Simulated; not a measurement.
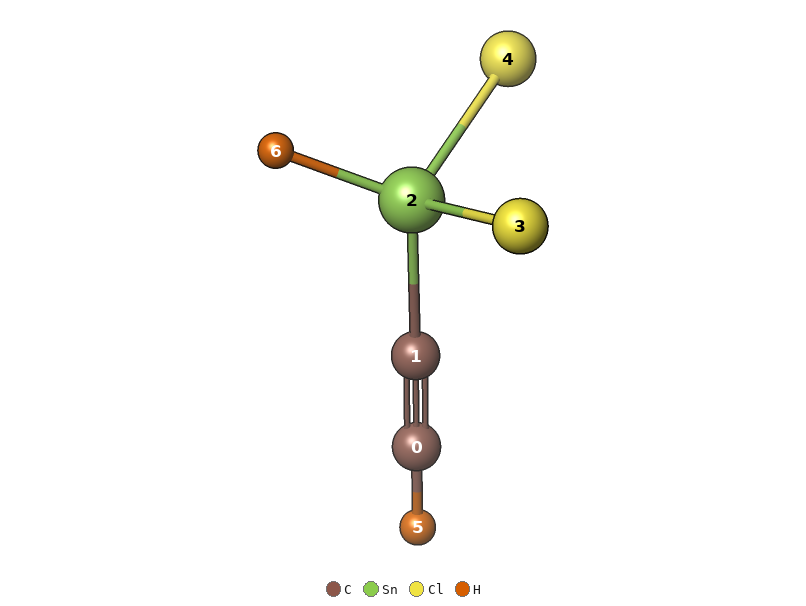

Starting geometry of the run. Atoms are numbered from 0, in the order of the input.

Input:

```yaml
crystal:
  periodic: [false, false, false]
  atoms:
    - {symbol: C, position_ang: [-1.668001, 1.349669, 0.386479]}
    - {symbol: C, position_ang: [-0.744911, 0.592368, 0.224541]}
    - {symbol: Sn, position_ang: [0.833834, -0.704490, -0.025347]}
    - {symbol: Cl, position_ang: [0.163889, -2.365858, -1.482038]}
    - {symbol: Cl, position_ang: [2.540164, 0.448418, -1.069467]}
    - {symbol: H, position_ang: [-2.485343, 2.020925, 0.525301]}
    - {symbol: H, position_ang: [1.421568, -1.409031, 1.394932]}
basis:
  gaussian: {orbitals: def2-SVP}
hamiltonian: {xc: {name: r2SCAN}}
md: {timestep: 2 fs, n_steps: 20, ensemble: nvt_nose_hoover, temperature: 1000, initial_velocities: maxwell_boltzmann, seed: 773}
```

Command:

```sh
dft run in.yaml --threads 4 --pin off --events-out ev --progress --plain --max-ram 10444MiB
```

Result (its end):

```
mean field -32972.89083975 eV, -1211.7313885326 hartree, gradient 1.9e-5 eV, S^2 0.000000; 1 other end points of the search recorded, 0 dependent functions left out
the calculation of the forces begins
reference -32972.89085022 eV, -1211.7313889176 hartree; 35, 35 occupied and 65, 65 virtual orbitals, 1113 factors
md step    20: t =    40.00 fs  T =   605.2 K  F+E_penalty+E_count = -32972.89083975 eV  E_kin = 0.391130 eV  conserved = -32972.51986424 eV  (30 SCF iters)
Total energy: -32972.89085022 eV, -1211.7313889176 hartree
Atom 0 at    -1.875668     1.090178     0.591288 Å, force     0.522598    -0.226712    -0.075882 eV/Å
Atom 1 at    -0.822830     0.708973     0.086080 Å, force     0.047242    -0.434615     0.179873 eV/Å
Atom 2 at     0.813644    -0.647818     0.004098 Å, force    -0.342062     0.968095    -1.655289 eV/Å
Atom 3 at     0.192467    -2.347019    -1.542520 Å, force     0.121855     0.248245     0.620791 eV/Å
Atom 4 at     2.692312     0.290983    -1.152233 Å, force    -0.537837    -0.228764     0.487272 eV/Å
Atom 5 at    -2.772889     1.407548     1.089919 Å, force    -0.143246     0.191407    -0.138075 eV/Å
Atom 6 at     1.133893    -0.893034     1.609875 Å, force     0.331450    -0.517655     0.581310 eV/Å
Dipole moment:    -0.290101    -0.020248     0.689350 e Å
```

The calculation finished and met its thresholds.

Timing: the run behind this (7 atoms in its input) took 37 s (wall time) on 4 threads of Arm Neoverse V2. The host was shared, and the program was a development build.
